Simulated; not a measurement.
# Re/AlN/Al: predicting the current at a higher bias

Set-up. Plane waves with PAW datasets, PBE. The lower electrode is Re (hcp 0001), the upper Al (fcc 111) and the barrier 7 atomic planes of AlN (rock salt 111), 11.6 Å between the electrodes' last planes; the interfaces come from a short slab relaxed first (with D3(BJ) where the barrier is layered). Density and potential are solved under bias with the ions held; a positive bias raises the lower lead's Fermi level. The zero-bias conductance is G₀ = 1.21e13 S/m². The mesh check is the change of the current on every other mesh point.

What is known so far:

| V (V) | J (ampere/m²) | J / G₀V | mesh check (%) | lead misfit (meV) |
| --- | --- | --- | --- | --- |
| −0.80 | −6.20e12 | 0.6402 | 3 | 75 |
| +0.80 | 1.18e13 | 1.2198 | 13 | 83 |

Task: Write J = G₀V (1 + aV + bV²), the first terms of a series in the bias, fix a and b from the two rows, and predict J at +1 V.

A: The odd part gives a = (1.2198 − 0.6402) / (2 × 0.8) = 0.362 V⁻¹, and the even part b = ((1.2198 + 0.6402) / 2 − 1) / 0.8² = −0.109 V⁻². At 1 V the bracket is 1 + (0.362) + (−0.109) = 1.253, so J = 1.52e13 ampere/m².

**The withheld run.** The run gave 1.43e13 ampere/m² (J / G₀V = 1.179), with a mesh check of 11 %. The prediction is 1.06 times that, a miss under 10 %. The even part b rests on a departure from 1 smaller than the two mesh checks could make it, so its size and sign weren't secure.

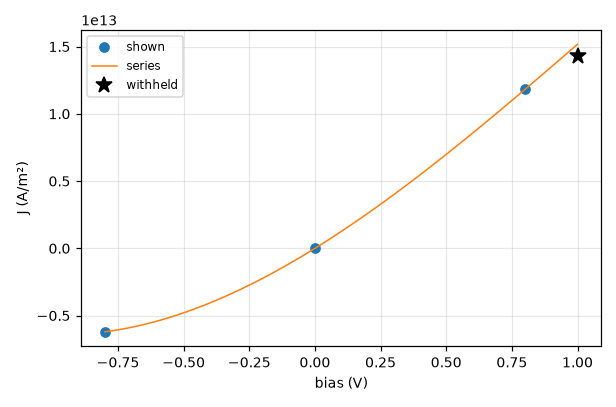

Series and withheld point.

**Limits.** The interfaces are ideal, one cell wide, strained to a common net and relaxed from one registry with their symmetry kept. No spin-orbit coupling, phonons, disorder or image charges enter. The rows shown are chosen by tests on error estimates (under 100 to 120 %), lead steps (under 150 meV, though the program warns over 25), intact interfaces and, for fits, a steady trend in the rows shown; the data set holds 87 series of this kind, and not all pass.

Measured cost of this study's runs, whether or not they are used above (PBE, cutoff 420 eV), all on 4 threads of Arm Neoverse V1, shared host:

| run | formula | atoms | k-mesh | wall time |
| --- | --- | --- | --- | --- |
| cell relaxation | Re | 2 | 18×18×7 | 5.7 s |
| cell relaxation | Al | 3 | 18×18×4 | 5.2 s |
| relaxation of atoms | Al9Re4N4 | 17 | 12×12×1 | 63 s |
| SCF and current under bias | Al14Re11N3 | 28 | 12×12×1 | 21 min |
